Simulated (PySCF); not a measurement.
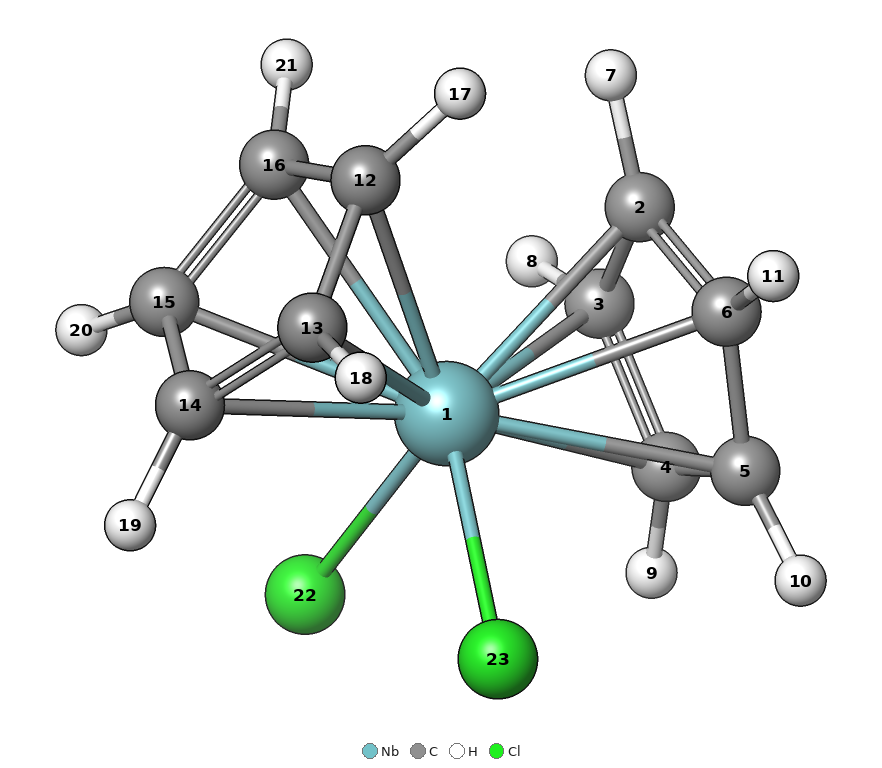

The species is neutral and a spin doublet. Computed geometry: PBE0-D3(BJ)/def2-SVP optimisation. No frequency run is at hand to confirm it as a minimum. Other spin states may lie lower.

Give the bond lengths. Leave out bonds to hydrogen.

```
    bond  length (Å)
  Nb1–C2       2.360
  Nb1–C3       2.372
  Nb1–C4       2.434
  Nb1–C5       2.458
  Nb1–C6       2.391
 Nb1–C12       2.411
 Nb1–C13       2.398
 Nb1–C14       2.379
 Nb1–C15       2.427
 Nb1–C16       2.425
Nb1–Cl22       2.422
Nb1–Cl23       2.423
   C2–C3       1.419
   C2–C6       1.424
   C3–C4       1.424
   C4–C5       1.407
   C5–C6       1.417
 C12–C13       1.410
 C12–C16       1.427
 C13–C14       1.423
 C14–C15       1.419
 C15–C16       1.409
```

The PBE0-D3(BJ)/def2-SVP geometry optimisation behind this (23 atoms in its input) took 29 min of wall time on one thread of Arm Neoverse V2, with a peak memory of 2 GiB. The host was shared with other jobs.
